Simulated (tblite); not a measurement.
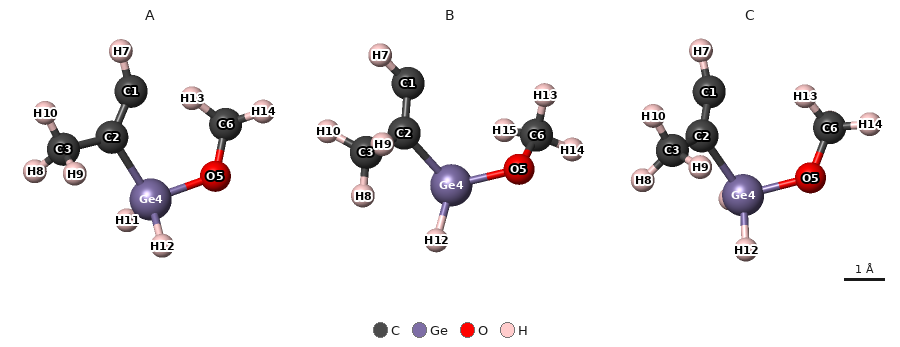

3 geometries from one relaxation of C₄H₉GeO (multiplicity 2), in shuffled order. A ball-and-stick model, seen at a tilt.

All numbers below come from tblite 0.8.0, GFN2-xTB geometry optimisation, gas phase. 

### Order the frames from highest to lowest energy.

B, C, A. They are steps 0, 78, 188, at +0.879 eV, +0.047 eV relative to the last. H13 moves most after the best rigid fit: 1.33 Å. Largest moves by element: H 1.33 Å, O 0.72 Å, C 0.63 Å, Ge 0.37 Å. Some distances before and after: Ge4–H15 2.340 → 3.309 Å, C2–Ge4 1.929 → 1.995 Å, Ge4–O5 1.819 → 1.768 Å, Ge4–H12 1.552 → 1.507 Å. Bond angles that change, for instance: C2–C1–H7 116.2° → 135.3°, Ge4–O5–C6 104.3° → 122.4°, C2–Ge4–H12 108.6° → 118.9°. Groups turn about O5–C6 by about 90°, Ge4–O5 by about 55°, C2–Ge4 by about 45°. After 188 geometry steps the energy has fallen by 0.879 eV. Cost: 1.2 s on 1 thread of Intel(R) Xeon(R) CPU @ 2.60GHz, on a shared host.
